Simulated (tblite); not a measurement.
Geometry relaxation, with input and output: BBr3F (charge −1)

- system: BBr3F, charge −1
- method: GFN2-xTB geometry optimisation, gas phase (tblite 0.8.0)

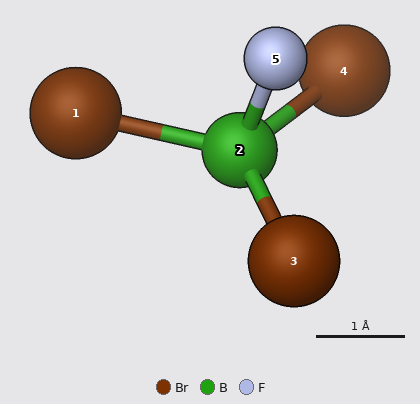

Figure 1. The structure as given in the input (ball-and-stick view, seen at a tilt; atoms are numbered from 1 in the order of the input). Bond lengths as drawn: B–Br 1.87 to 1.93 Å and B–F 1.51 Å.

The input:
```
{"job": {"kind": "relax", "xc": "GFN2-xTB", "basis": "xTB"}, "charge": -1, "multiplicity": 1}
Br     1.886600    -0.357000    -0.295200
B     -0.005600     0.011300    -0.252100
Br    -0.638400     1.698400    -0.746000
Br    -1.200500    -1.333100     0.330900
F     -0.093300     0.479000     1.179500
```

The first line tells a small driver script what to run in tblite; the rest is the geometry in Å.

Machine: 1 CPU thread, shared host.

Command:
```bash
OMP_NUM_THREADS=1 python <driver script> task.json out
```

What the program printed:
```
step      E/eV     max force
  0    -505.20486    4.364
  1    -506.00859    3.691
  2    -507.30155    1.837
  3    -507.42337    0.825
  4    -507.46651    0.828
  5    -507.61296    0.703
  6    -507.65328    0.468
  7    -507.67188    0.271
  8    -507.67427    0.150
  9    -507.67520    0.121
 10    -507.67591    0.110
 11    -507.67677    0.097
 12    -507.67704    0.041
 13    -507.67712    0.029
 14    -507.67718    0.040
 15    -507.67728    0.051
 16    -507.67736    0.038
 17    -507.67739    0.016
 18    -507.67739    0.010
 19    -507.67740    0.007
```

Trajectory as extended XYZ (Å, eV, eV/Å), 20 frames, from step=0 to step=19:
```
5
Properties=species:S:1:pos:R:3:forces:R:3 step=0 energy=-505.20486
Br    1.8866   -0.3570   -0.2952    1.4000  -0.6350  -1.1490
B    -0.0056    0.0113   -0.2521    0.0530   0.7980   3.6730
Br   -0.6384    1.6984   -0.7460   -1.0650   2.2460  -3.2620
Br   -1.2005   -1.3331    0.3309   -2.1270  -3.4060  -1.7080
F    -0.0933    0.4790    1.1795    1.7390   0.9970   2.4460
5
Properties=species:S:1:pos:R:3:forces:R:3 step=1 energy=-506.00859
Br    1.9066   -0.3661   -0.3117    0.8670  -0.5110  -1.0390
B    -0.0049    0.0227   -0.1996   -0.1110   1.0320   3.5420
Br   -0.6536    1.7305   -0.7926   -0.6810   1.2130  -2.5300
Br   -1.2308   -1.3817    0.3065   -1.3980  -2.3550  -1.5620
F    -0.0685    0.4933    1.2144    1.3230   0.6210   1.5890
5
Properties=species:S:1:pos:R:3:forces:R:3 step=2 energy=-507.30155
Br    1.9559   -0.3943   -0.3684   -0.4770  -0.0910  -0.4410
B    -0.0101    0.0775   -0.0073   -0.0510   0.6420   1.7200
Br   -0.6922    1.8008   -0.9328    0.0480  -0.5920  -0.5530
Br   -1.3098   -1.5139    0.2214    0.1820   0.0550  -0.8070
F     0.0050    0.5286    1.3043    0.2980  -0.0140   0.0810
5
Properties=species:S:1:pos:R:3:forces:R:3 step=3 energy=-507.42337
Br    1.9600   -0.4028   -0.3900   -0.6730   0.0050  -0.2450
B    -0.0119    0.1015    0.0695    0.0010   0.1120   0.1290
Br   -0.7013    1.8089   -0.9776    0.1510  -0.7980  -0.1090
Br   -1.3267   -1.5464    0.1863    0.4170   0.4670  -0.5380
F     0.0286    0.5375    1.3289    0.1040   0.2130   0.7630
5
Properties=species:S:1:pos:R:3:forces:R:3 step=4 energy=-507.46651
Br    1.9506   -0.4050   -0.3994   -0.6720   0.0270  -0.1850
B    -0.0121    0.1088    0.0899    0.0160   0.0520  -0.0350
Br   -0.7014    1.7989   -0.9910    0.1630  -0.8020   0.0060
Br   -1.3247   -1.5478    0.1688    0.4440   0.5390  -0.4440
F     0.0365    0.5437    1.3487    0.0490   0.1830   0.6580
5
Properties=species:S:1:pos:R:3:forces:R:3 step=5 energy=-507.61296
Br    1.8857   -0.4107   -0.4397   -0.4370   0.0700   0.0320
B    -0.0117    0.1368    0.1609    0.0710   0.0200  -0.0250
Br   -0.6940    1.7262   -1.0355    0.1280  -0.5870   0.3220
Br   -1.2964   -1.5257    0.0885    0.3720   0.5920  -0.0690
F     0.0653    0.5721    1.4429   -0.1340  -0.0950  -0.2600
5
Properties=species:S:1:pos:R:3:forces:R:3 step=6 energy=-507.65328
Br    1.8518   -0.4097   -0.4500   -0.1570   0.0320   0.0440
B    -0.0099    0.1435    0.1735    0.0500   0.0340   0.0870
Br   -0.6867    1.6857   -1.0370    0.0460  -0.3360   0.2700
Br   -1.2749   -1.4992    0.0640    0.2020   0.4050   0.0240
F     0.0686    0.5784    1.4665   -0.1420  -0.1340  -0.4250
5
Properties=species:S:1:pos:R:3:forces:R:3 step=7 energy=-507.67188
Br    1.8311   -0.4071   -0.4502    0.1380  -0.0360  -0.0190
B    -0.0078    0.1435    0.1686    0.0070   0.0430   0.1700
Br   -0.6804    1.6572   -1.0239   -0.0530  -0.0610   0.0810
Br   -1.2568   -1.4716    0.0588   -0.0070   0.1210   0.0180
F     0.0628    0.5767    1.4638   -0.0840  -0.0660  -0.2490
5
Properties=species:S:1:pos:R:3:forces:R:3 step=8 energy=-507.67427
Br    1.8351   -0.4069   -0.4478    0.1390  -0.0430  -0.0380
B    -0.0075    0.1419    0.1647   -0.0020   0.0180   0.0890
Br   -0.6810    1.6581   -1.0183   -0.0600  -0.0400   0.0270
Br   -1.2568   -1.4683    0.0640   -0.0280   0.0720  -0.0140
F     0.0590    0.5739    1.4544   -0.0490  -0.0080  -0.0640
5
Properties=species:S:1:pos:R:3:forces:R:3 step=9 energy=-507.67520
Br    1.8399   -0.4077   -0.4475    0.1100  -0.0370  -0.0340
B    -0.0075    0.1414    0.1645   -0.0010  -0.0080  -0.0030
Br   -0.6825    1.6585   -1.0158   -0.0550  -0.0370   0.0080
Br   -1.2577   -1.4663    0.0660   -0.0290   0.0530  -0.0260
F     0.0567    0.5727    1.4498   -0.0250   0.0280   0.0550
5
Properties=species:S:1:pos:R:3:forces:R:3 step=10 energy=-507.67591
Br    1.8443   -0.4090   -0.4484    0.0760  -0.0250  -0.0190
B    -0.0074    0.1414    0.1655    0.0040  -0.0220  -0.0540
Br   -0.6845    1.6569   -1.0144   -0.0470  -0.0290  -0.0020
Br   -1.2585   -1.4634    0.0657   -0.0290   0.0360  -0.0270
F     0.0550    0.5728    1.4487   -0.0050   0.0400   0.1020
5
Properties=species:S:1:pos:R:3:forces:R:3 step=11 energy=-507.67677
Br    1.8511   -0.4114   -0.4508    0.0190  -0.0040   0.0100
B    -0.0071    0.1415    0.1673    0.0140  -0.0230  -0.0720
Br   -0.6883    1.6528   -1.0131   -0.0310  -0.0140  -0.0080
Br   -1.2598   -1.4581    0.0635   -0.0240   0.0120  -0.0200
F     0.0529    0.5740    1.4502    0.0220   0.0290   0.0900
5
Properties=species:S:1:pos:R:3:forces:R:3 step=12 energy=-507.67704
Br    1.8537   -0.4126   -0.4518   -0.0050   0.0060   0.0240
B    -0.0068    0.1415    0.1679    0.0180  -0.0090  -0.0360
Br   -0.6903    1.6503   -1.0131   -0.0220  -0.0080  -0.0050
Br   -1.2605   -1.4556    0.0616   -0.0190   0.0040  -0.0130
F     0.0527    0.5750    1.4525    0.0280   0.0060   0.0300
5
Properties=species:S:1:pos:R:3:forces:R:3 step=13 energy=-507.67712
Br    1.8540   -0.4127   -0.4518   -0.0090   0.0080   0.0260
B    -0.0064    0.1416    0.1678    0.0160   0.0000  -0.0070
Br   -0.6911    1.6493   -1.0134   -0.0180  -0.0060  -0.0030
Br   -1.2609   -1.4549    0.0607   -0.0150   0.0040  -0.0090
F     0.0532    0.5754    1.4538    0.0260  -0.0070  -0.0080
5
Properties=species:S:1:pos:R:3:forces:R:3 step=14 energy=-507.67718
Br    1.8540   -0.4126   -0.4512   -0.0070   0.0080   0.0230
B    -0.0058    0.1415    0.1676    0.0110   0.0060   0.0150
Br   -0.6920    1.6487   -1.0136   -0.0140  -0.0050   0.0000
Br   -1.2615   -1.4544    0.0599   -0.0110   0.0050  -0.0060
F     0.0542    0.5755    1.4544    0.0210  -0.0140  -0.0310
5
Properties=species:S:1:pos:R:3:forces:R:3 step=15 energy=-507.67728
Br    1.8541   -0.4123   -0.4496   -0.0020   0.0050   0.0160
B    -0.0046    0.1415    0.1671    0.0010   0.0100   0.0320
Br   -0.6938    1.6477   -1.0139   -0.0080  -0.0030   0.0010
Br   -1.2628   -1.4536    0.0588   -0.0050   0.0060  -0.0030
F     0.0560    0.5754    1.4547    0.0140  -0.0170  -0.0460
5
Properties=species:S:1:pos:R:3:forces:R:3 step=16 energy=-507.67736
Br    1.8545   -0.4120   -0.4477    0.0030   0.0020   0.0060
B    -0.0035    0.1415    0.1668   -0.0100   0.0070   0.0280
Br   -0.6957    1.6470   -1.0139   -0.0010  -0.0010   0.0010
Br   -1.2643   -1.4527    0.0579    0.0010   0.0040   0.0000
F     0.0578    0.5749    1.4541    0.0070  -0.0120  -0.0350
5
Properties=species:S:1:pos:R:3:forces:R:3 step=17 energy=-507.67739
Br    1.8550   -0.4118   -0.4467    0.0040   0.0000   0.0010
B    -0.0032    0.1414    0.1668   -0.0130   0.0010   0.0100
Br   -0.6967    1.6467   -1.0138    0.0010   0.0000   0.0000
Br   -1.2650   -1.4522    0.0577    0.0030   0.0030   0.0000
F     0.0587    0.5745    1.4532    0.0050  -0.0040  -0.0120
5
Properties=species:S:1:pos:R:3:forces:R:3 step=18 energy=-507.67739
Br    1.8552   -0.4118   -0.4466    0.0020   0.0000   0.0010
B    -0.0034    0.1414    0.1668   -0.0100  -0.0010   0.0000
Br   -0.6968    1.6468   -1.0138    0.0010   0.0000   0.0000
Br   -1.2651   -1.4521    0.0577    0.0020   0.0010   0.0000
F     0.0588    0.5744    1.4529    0.0040   0.0000   0.0000
5
Properties=species:S:1:pos:R:3:forces:R:3 step=19 energy=-507.67740
Br    1.8553   -0.4118   -0.4466    0.0010   0.0000   0.0010
B    -0.0037    0.1414    0.1669   -0.0060  -0.0020  -0.0040
Br   -0.6967    1.6468   -1.0137    0.0010   0.0000  -0.0010
Br   -1.2650   -1.4521    0.0578    0.0010   0.0010  -0.0010
F     0.0589    0.5744    1.4527    0.0030   0.0010   0.0040
```

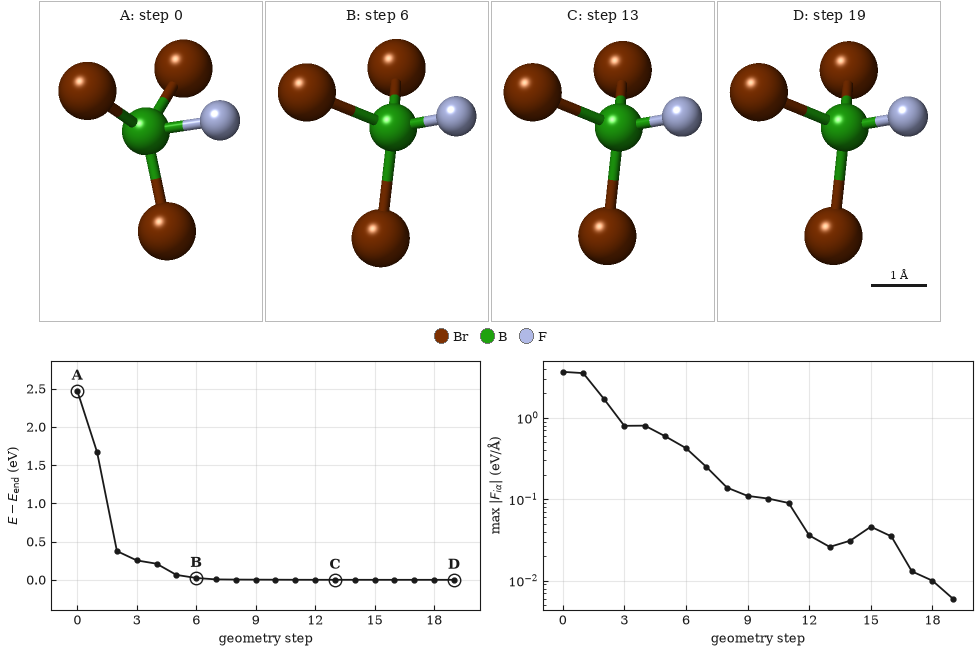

Figure 2. Frames of the relaxation (ball-and-stick view, seen at a tilt) above the curves, on which the letters mark them (steps are counted from 0).

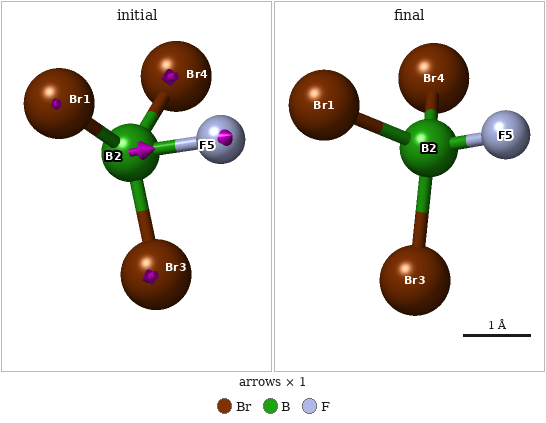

Figure 3. Before (left) and after (right) the relaxation, at one scale (ball-and-stick view, seen at a tilt). The pink arrows give the displacements, at true length. After 19 geometry steps the energy has fallen by 2.473 eV. The largest force component goes from 3.7 to 0.006 eV/Å. The atom that moves furthest after the best rigid fit is B2 (0.44 Å). Largest moves by element: B 0.44 Å, F 0.32 Å, Br 0.31 Å. Distances before and after: B2–Br3 1.868 → 2.035 Å, B2–F5 1.509 → 1.358 Å, B2–Br4 1.891 → 2.035 Å, Br1–B2 1.928 → 2.034 Å. Among the angles that change: Br4–B2–F5 83.7° → 109.2°, Br3–B2–F5 87.2° → 109.2°, Br1–B2–F5 97.9° → 109.3°. (Atoms are counted from 1 in the order of the input.)

Key numbers:

| quantity | value |
| --- | --- |
| outcome | converged |
| total energy | −507.6774 eV |
| peak memory | 0.3 GiB |

The GFN2-xTB geometry optimisation behind this (5 atoms in its input) needed 0.18 s of wall time on one thread of Arm Neoverse V1. The machine was shared with other jobs.
